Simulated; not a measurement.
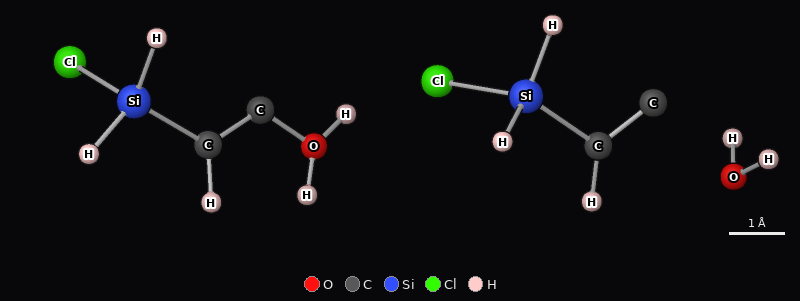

Two geometries of C$_{2}$H$_{5}$ClOSi, drawn at one scale. One is the start of a relaxation, the other its converged end. Style: ball-and-stick. Shown at a tilt.

All numbers below come from RKS CAM-B3LYP-D4/def2-SVP. (no spin polarisation; force threshold 0.02 eV/Å; at most 50 steps)

Q: Which geometry has the lower energy?

A: The right one is the relaxed one. The run was meant to prepare an end point of a later path (hydrogen shift) calculation, from a guessed geometry; whether the relaxed structure still is that end point isn't judged here. An H atom moves most after the best rigid fit: 1.68 Å. By element the largest moves are H 1.68 Å, Cl 0.77 Å, O 0.69 Å, C 0.52 Å, Si 0.17 Å. Near-neighbour distances that change, for instance: C–O 1.310 → 2.349 Å, H–O 1.010 → 0.967 Å, Cl–Si 2.107 → 2.069 Å, C–C 1.333 → 1.295 Å. Bonds break: C–O (1.31 → 2.35 Å). Among the angles between lasting bonds that change: H–O–H 145.9° → 102.9°, C–C–Si 125.6° → 108.7°, C–Si–Cl 100.3° → 109.4°. Among other motions, groups turn about C–Si by about 45°. Over 22 accepted moves (26 points after the start) the energy falls by 2.027 eV. The largest force component goes from 5.9 to 0.0075 eV/Å. The line search rejected the trial steps at points 8, 18, 20, 21 of the run, counted from 0.

Time and hardware: the CAM-B3LYP-D4/def2-SVP relaxation behind this (10 atoms in its input) took 96 s of wall time on 2 threads of Arm Neoverse V1, with a peak memory of 0.26 GiB. Command: `dft run input.yaml --threads 2 --pin off --max-ram 3072MiB --backend cpu --events-out ev --progress --plain --runs-dir out`. The host was shared, and the program was a development build.
